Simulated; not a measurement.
# How the atoms of CaI₂ vibrate

A single layer of CaI₂ with a hexagonal cell, 3.5 Å from its lowest to its highest nuclei. Drawn are three of the zone-centre modes. The arrows give direction and relative size of each atom's displacement. Modes computed with LDA by linear response (a plane-wave cutoff of 420 eV and 6 × 6 × 1 k-points).

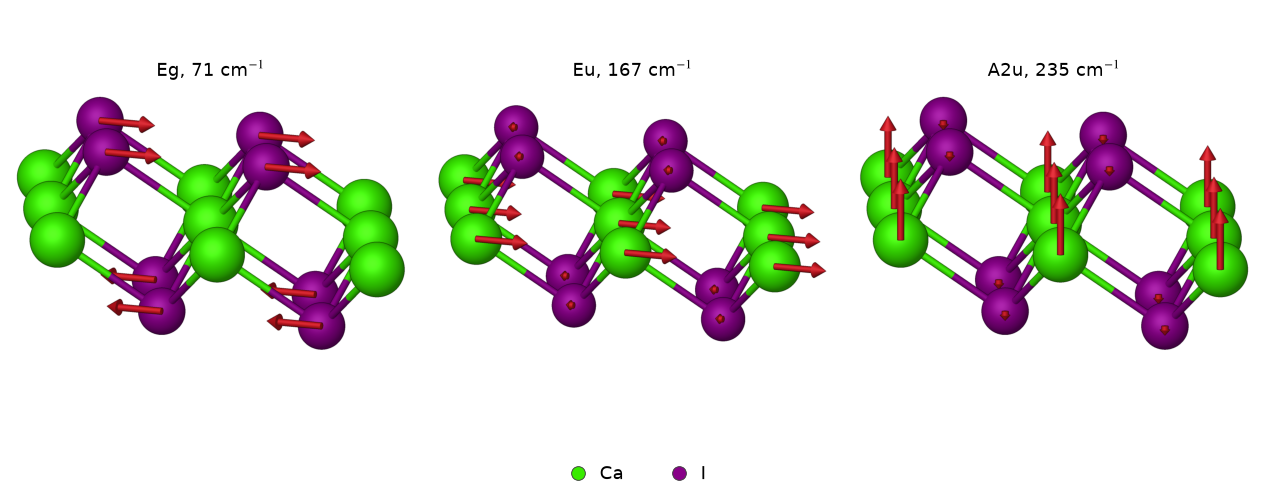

The Eg mode at 71 cm⁻¹ is twofold, so the motion can also point elsewhere; in it only I atoms move. It is seen in Raman scattering. The Eu mode at 167 cm⁻¹ is twofold, so the motion can also point elsewhere; in it Ca has 86 % of the kinetic energy. The A2u mode at 235 cm⁻¹: Ca has 86 % of the kinetic energy. It absorbs infrared light.

Cost of the run (DFPT phonons and Raman tensors, LDA, CaI2, 3 atoms, k-mesh 6×6×1, cutoff 420 eV): 7.8 min of wall time on 4 threads of Arm Neoverse N1, shared host.
